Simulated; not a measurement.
# Layer-resolved density of states of 2H-WSSe under blue phosphorene

The density of states of 2H-WSSe under blue phosphorene, projected onto the atoms of each layer (PBE-D3(BJ), 18 × 18 k-points in the plane). Symbols along the top name the layers, the dashed line is the valence edge. The brightest or darkest 1 % of values share one colour.

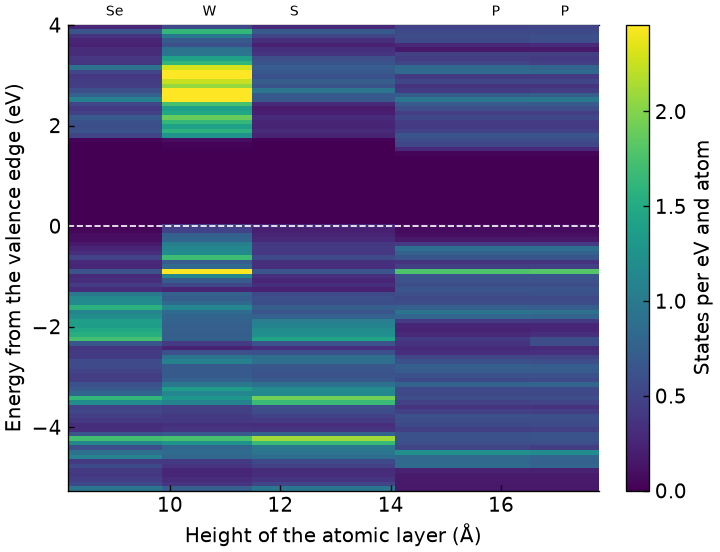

The lower sheet, 2H-WSSe, has hardly any states from −0.1 to 1.8 eV, the upper one, blue phosphorene, from −0.3 to 1.5 eV. Both edges of 2H-WSSe lie higher, so electrons come to rest in blue phosphorene and holes in 2H-WSSe: a staggered (type-II) alignment. Only some of the empty bands were computed, so the map stops below the last of them and may lack states near its top. Spin–orbit coupling is left out. Both sheets share one cell in the plane, so at least one of them is strained.

Run time: 69 s on 2 threads of Intel Xeon at 2.50GHz (Skylake/Cascade Lake), shared host (SCF, bands and DOS, PBE-D3(BJ), P2WSeS, 5 atoms, k-mesh 18×18×1, cutoff 420 eV).
